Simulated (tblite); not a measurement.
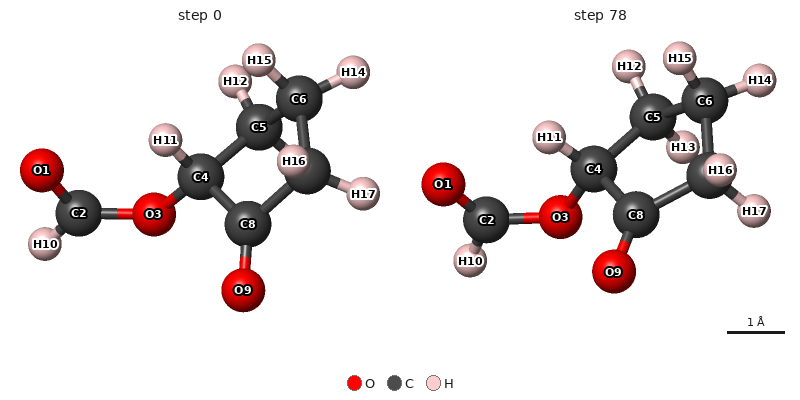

The structure of C6H8O3 before (left) and after (right) a relaxation, at one scale.

Style: ball-and-stick. Shown from a free direction.

The calculation used GFN2-xTB geometry optimisation, gas phase (tblite 0.8.0). 

Summarise the run.

Answer. The energy falls by 22.2 kcal/mol in 78 geometry steps. The atom that moves furthest after the best rigid fit is an O atom (0.77 Å). By element the largest moves are O 0.77 Å, H 0.55 Å, C 0.34 Å. Among the contacts that change: C–O 1.278 → 1.194 Å, C–C 1.477 → 1.536 Å, C–H 1.138 → 1.089 Å, C–O 1.385 → 1.425 Å. Among the angles between lasting bonds that change: O–C–H 127.0° → 108.3°, C–O–C 129.9° → 117.7°, O–C–H 114.4° → 124.7°. Groups turn about C–C by about 25°, C–C by about 25°, C–C by about 20°. Cost: 0.72 s on 1 thread of Arm Neoverse N1 (shared host).
